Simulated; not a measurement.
# Single-point calculation of CClNSi

System: CClNSi.
Method: wB97M-V/def2-SVP, RKS.

The geometry was optimised with PBE0/def2-SVP.

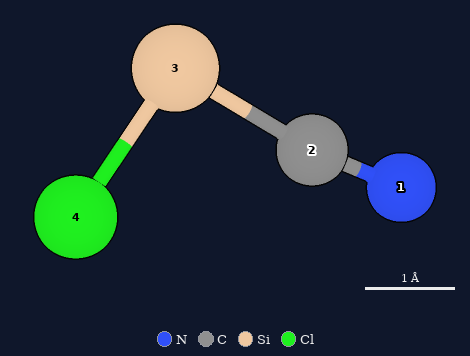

Fig. 1: The structure as given in the input (ball-and-stick view, seen at a tilt; atoms are numbered from 1 in the order of the input). Bond lengths as drawn: Cl–Si 2.08 Å, C–N 1.16 Å and C–Si 1.90 Å.

### Key numbers

- outcome: converged
- total energy: −842.176542 hartree
- basis functions: 64
- SCF solution under orbital rotations: stable
- hardware: 1 thread of Arm Neoverse V2, 24 GiB of memory available, shared host
- wall time: 6.3 s
- peak memory: 0.15 GiB

### Input
```yaml
crystal:
  periodic: [false, false, false]
  atoms:
    - symbol: "N"
      position_ang: [1.141183, -1.317606, 1.506585]
    - symbol: C
      position_ang: [0.635476, -0.754152, 0.623011]
    - symbol: Si
      position_ang: [0.037208, 0.283822, -0.850049]
    - symbol: Cl
      position_ang: [-1.905167, -0.459564, -0.898147]
basis:
  gaussian: {orbitals: def2-SVP}
total_charge: 0
magnetization: {spin_polarized: false, initial_magnetization: 0}
hamiltonian: {xc: {name: wB97M-V}}
```

Launch command:
```bash
dft run input.yaml --threads 1 --pin off --max-ram 3480MiB --events-out events.jsonl --progress --plain --runs-dir runs
```

### Log
```
Functional definition: wB97M-V
  name "wB97M-V"
  parameter omega = 0.3/bohr
  parameter cx = 0.15
  parameter cx01 = 1.007
  parameter cx10 = 0.259
  parameter css00 = 0.443
  parameter css04 = -1.437
  parameter css10 = -4.535
  parameter css20 = -3.390
  parameter css43 = 4.278
  parameter cos00 = 1.000
  parameter cos10 = 1.358
  parameter cos20 = 2.924
  parameter cos21 = -8.812
  parameter cos60 = -1.390
  parameter cos61 = 9.142
  parameter b = 6.0
  parameter c = 0.01
  gx(w, u) = 1 - cx + cx01*u + cx10*w
  gss(w, u) = css00 + css04*u^4 + css10*w + css20*w^2 + css43*w^4*u^3
  gos(w, u) = cos00 + cos10*w + (cos20 + cos21*u)*w^2 + (cos60 + cos61*u)*w^6
  exchange = spin_sum(e_x_unif_sr(omega)*gx(b97_w, b97_u_x)) + cx*exact_x_sr(omega) + exact_x_lr(omega)
  correlation = spin_sum(e_c_pw_mod_same_spin*gss(b97_w, b97_u_same))
      + integral(e_c_pw_mod_opposite_spin*gos(b97_w_opposite, b97_u_opposite)) + vv10(b, c)
614 factors; integrals over basis functions are off by at most 9.1e-4 eV
164 factors; integrals over basis functions are off by at most 1.1e-5 eV
mean field evaluation 1: about -22913.2535 eV, gradient 3.6e1 eV
mean field evaluation 2: about -22911.6433 eV, gradient 4.8e1 eV
mean field evaluation 4: about -22916.7226 eV, gradient 1.7e0 eV
mean field evaluation 8: about -22916.7911 eV, gradient 9.1e-2 eV
mean field evaluation 16: about -22916.7911 eV, gradient 6.9e-5 eV
mean field -22916.79114370 eV, -842.1765409720 hartree, gradient 2.7e-5 eV, S^2 0.000000; 0 other end points of the search recorded, 0 dependent functions left out
reference -22916.79117139 eV, -842.1765419898 hartree; 22, 22 occupied and 42, 42 virtual orbitals, 614 factors
Total energy: -22916.79117139 eV, -842.1765419898 hartree
```
